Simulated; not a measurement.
A series of calculations on BH4F

## 1. Relaxation

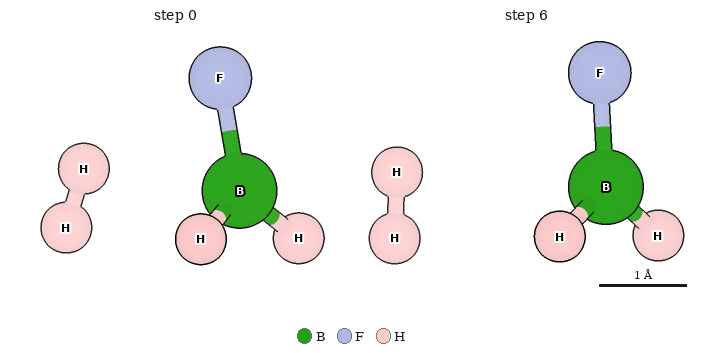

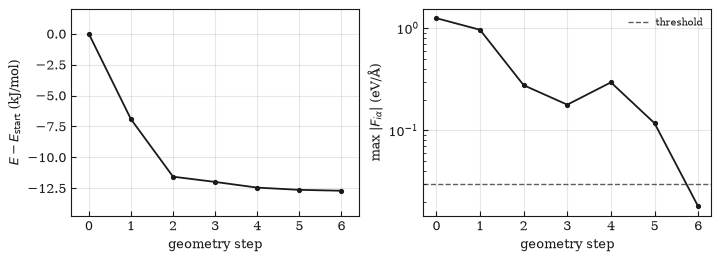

First and last geometry of a relaxation of BH4F, with the history of the run. Style: ball-and-stick. Shown at a tilt.

The run was meant to prepare an end point of a later path (reaction) calculation, from a guessed geometry; whether the relaxed structure still is that end point isn't judged here.

These are results of RKS PBE0/def2-SVP, not measurements. Set-up: no spin polarisation; force threshold 0.03 eV/Å; at most 50 steps.

Read the history and describe the run.

Answer. It converged. An H atom moves most after the best rigid fit: 0.51 Å. Largest moves by element: H 0.51 Å, F 0.39 Å, B 0.21 Å. Near-neighbour distances that change, for instance: H–H 0.719 → 0.761 Å, B–F 1.322 → 1.317 Å. The energy falls by 12.7 kJ/mol in 6 geometry steps. Largest force component: 1.3 eV/Å at the start, 0.018 eV/Å at the end.

```json
{"step": "0", "E − E(0), kJ/mol": "0.00", "largest force component, eV/Å": "1.2535"}
{"step": "1", "E − E(0), kJ/mol": "-6.91", "largest force component, eV/Å": "0.9643"}
{"step": "2", "E − E(0), kJ/mol": "-11.57", "largest force component, eV/Å": "0.2768"}
{"step": "3", "E − E(0), kJ/mol": "-11.99", "largest force component, eV/Å": "0.1785"}
{"step": "4", "E − E(0), kJ/mol": "-12.45", "largest force component, eV/Å": "0.2950"}
{"step": "5", "E − E(0), kJ/mol": "-12.63", "largest force component, eV/Å": "0.1176"}
{"step": "6", "E − E(0), kJ/mol": "-12.70", "largest force component, eV/Å": "0.0180"}
```

## 2. Relaxation

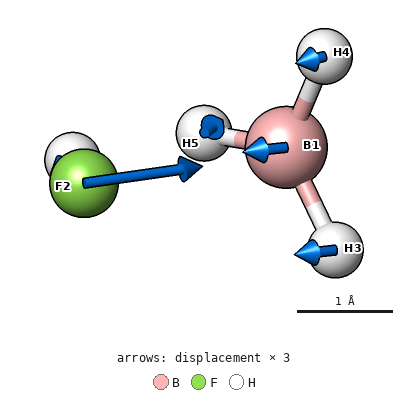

A relaxation of BH4F. The starting structure is drawn; blue arrows show the displacements, 3 times their true length. The two geometries are superimposed by the best rigid fit.

The picture is a ball-and-stick view, seen at a tilt.

The run was meant to prepare an end point of a later path (reaction) calculation, from a guessed geometry; whether the relaxed structure still is that end point isn't judged here.

Method: RKS PBE0/def2-SVP. (no spin polarisation; force threshold 0.03 eV/Å; at most 50 steps)

Question: Atoms of which element are displaced furthest, and by how much?

Answer: Fluorine: up to 0.45 Å, against 0.17 Å for boron.

Question: Describe the change and its energy.

Answer: The atom that moves furthest after the best rigid fit is the F atom (0.45 Å). Largest moves by element: F 0.45 Å, B 0.17 Å, H 0.17 Å. Near-neighbour distances that change, for instance: B–F 2.512 → 1.899 Å, B–H 1.201 → 1.218 Å, F–H 0.925 → 0.929 Å. Among the angles between lasting bonds that change: H–B–H 121.6° → 119.5°. The energy falls by 14.1 kJ/mol in 6 accepted moves (7 points after the start). Largest force component: 0.33 eV/Å at the start, 0.008 eV/Å at the end. The line search rejected the trial step at point 3 of the run, counted from 0.

## 3. Path

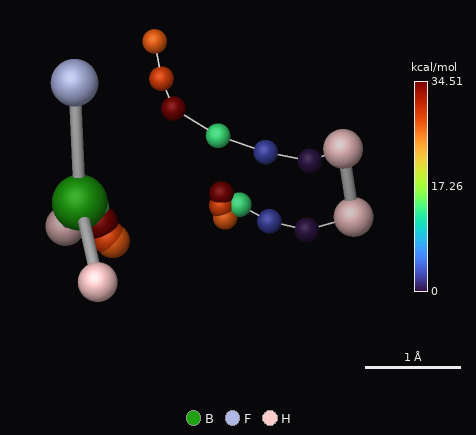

A search for the minimum-energy path of BH₄F, made up at the start of BH2F and H$_{2}$ by the nudged elastic band. Images are numbered from 0 (start) to 6 (end). The start is drawn whole; smaller spheres mark the moving atoms (B, H) in the later images, joined by lines and coloured by the energy of the image relative to the start. The picture is a ball-and-stick view, seen from a free direction.

These are results of RKS PBE0/def2-SVP, not measurements.

The input:
```yaml
crystal:
  periodic: [false, false, false]
  atoms:
    - { symbol: B, position_ang: [-0.009794, 0.46248, 0.023756] }
    - { symbol: F, position_ang: [-0.019926, 0.92921, 1.255583] }
    - { symbol: H, position_ang: [1.062764, 0.302097, -0.511531] }
    - { symbol: H, position_ang: [-1.074054, 0.235712, -0.503983] }
    - { symbol: H, position_ang: [0.082223, -2.398806, 0.660606] }
    - { symbol: H, position_ang: [0.070186, -2.056594, 1.339769] }
basis:
  gaussian: { orbitals: def2-SVP }
hamiltonian:
  xc: pbe0
neb:
  order_check: false
  images: 5
  f_tol: 0.03
  max_iterations: 60
  final_atoms:
    - { symbol: B, position_ang: [0.01440537, -0.35168977, -0.21689568] }
    - { symbol: F, position_ang: [0.00980674, -0.04674515, 1.65735395] }
    - { symbol: H, position_ang: [1.0397077, 0.21874544, -0.50216929] }
    - { symbol: H, position_ang: [-1.04500814, 0.15528381, -0.4972686] }
    - { symbol: H, position_ang: [0.05157221, -1.56257315, -0.09160895] }
    - { symbol: H, position_ang: [0.04091512, -0.93892218, 1.91478857] }
  initial_path:
    images:
      - { positions_ang: [[-0.009794, 0.46248, 0.023756], [-0.019926, 0.92921, 1.255583], [1.062764, 0.302097, -0.511531], [-1.074054, 0.235712, -0.503983], [0.082223, -2.398806, 0.660606], [0.070186, -2.056594, 1.339769]] }
      - { positions_ang: [[-0.00679657, 0.31083924, 0.01871949], [-0.01361644, 0.61065873, 1.39648877], [1.05176463, 0.20864451, -0.53637645], [-1.05977931, 0.16300953, -0.531453], [0.07624238, -2.07059961, 0.59027017], [0.06358431, -1.7484534, 1.32655102]] }
      - { positions_ang: [[-0.00379914, 0.15919849, 0.01368299], [-0.00730689, 0.29210746, 1.53739453], [1.04076526, 0.11519202, -0.56122189], [-1.04550462, 0.09030706, -0.55892301], [0.07026177, -1.74239323, 0.51993434], [0.05698262, -1.4403128, 1.31333304]] }
      - { positions_ang: [[-0.00080171, 0.00755773, 0.00864648], [-0.00099733, -0.02644381, 1.6783003], [1.0297659, 0.02173952, -0.58606734], [-1.03122993, 0.01760459, -0.58639301], [0.06428115, -1.41418684, 0.4495985], [0.05038093, -1.1321722, 1.30011506]] }
      - { positions_ang: [[0.00426732, -0.11219144, -0.06653424], [0.00260402, -0.03321092, 1.67131818], [1.03307983, 0.08740816, -0.55810132], [-1.03582267, 0.06349766, -0.55668488], [0.06004484, -1.46364894, 0.26919602], [0.04722566, -1.06775552, 1.50500623]] }
      - { positions_ang: [[0.00933635, -0.2319406, -0.14171496], [0.00620538, -0.03997804, 1.66433606], [1.03639377, 0.1530768, -0.53013531], [-1.0404154, 0.10939074, -0.52697674], [0.05580852, -1.51311105, 0.08879354], [0.04407039, -1.00333885, 1.7098974]] }
      - { positions_ang: [[0.01440537, -0.35168977, -0.21689568], [0.00980674, -0.04674515, 1.65735395], [1.0397077, 0.21874544, -0.50216929], [-1.04500814, 0.15528381, -0.4972686], [0.05157221, -1.56257315, -0.09160895], [0.04091512, -0.93892218, 1.91478857]] }
```

Run as
```bash
dft run input.yaml --threads 1 --pin off --max-ram 2048MiB --backend cpu --events-out ev --progress --plain --runs-dir out
```

Describe the path and its energy.

Answer. Breaking: B–F (1.32 → 1.90 Å), H–H (0.76 → 2.10 Å). Forming: B–H (2.93 → 1.22 Å), F–H (2.99 → 0.93 Å). The energy climbs by 34.5 kcal/mol to image 4 and then falls by 7.3 kcal/mol, so the end point sits at +27.2 kcal/mol. The band is converged.

Limits of the set-up: the start holds two separate molecules, 2.8 Å apart at their closest, whose relative position is a soft coordinate and is computed without a dispersion correction.

The run took 19 s on 1 thread of AMD EPYC 9R45 96-Core Processor (Zen 5) (shared host), peak memory 0.1 GiB.
